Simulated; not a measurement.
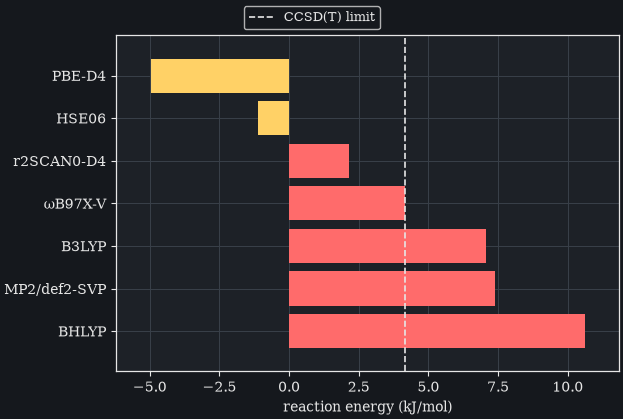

Electronic reaction energy of SiN₂H₆O (N[SiH](N)O) + H₂S (S) → SiNH₅SO (N[SiH](O)S) + NH₃ (N) (SMILES in brackets) at several levels (functionals in def2-TZVPP unless a basis is named), isolated molecules at PBE0-D4 triple-zeta geometries, minima by their frequencies, no zero-point or thermal terms. The line is frozen-core CCSD(T) at the basis limit (MP2 extrapolated from triple and quadruple zeta, plus CCSD(T) less MP2 in a smaller set). No dispersion term is added to HSE06, B3LYP and BHLYP. The distance of MP2/def2-SVP to the limit includes basis error.

**Which level comes closest to the line (CCSD(T) limit), and which misses most?**

Closest ωB97X-V (4.2 kJ/mol), against 4.2 kJ/mol; farthest PBE-D4 (−5.0 kJ/mol).

**Give the values.**

```
        level  kJ/mol  less CCSD(T) limit
       PBE-D4    −5.0                −9.1
        HSE06    −1.1                −5.3
   r2SCAN0-D4     2.1                −2.0
      ωB97X-V     4.2                 0.0
        B3LYP     7.1                 2.9
 MP2/def2-SVP     7.4                 3.2
        BHLYP    10.6                 6.4
CCSD(T) limit     4.2                 0.0
```
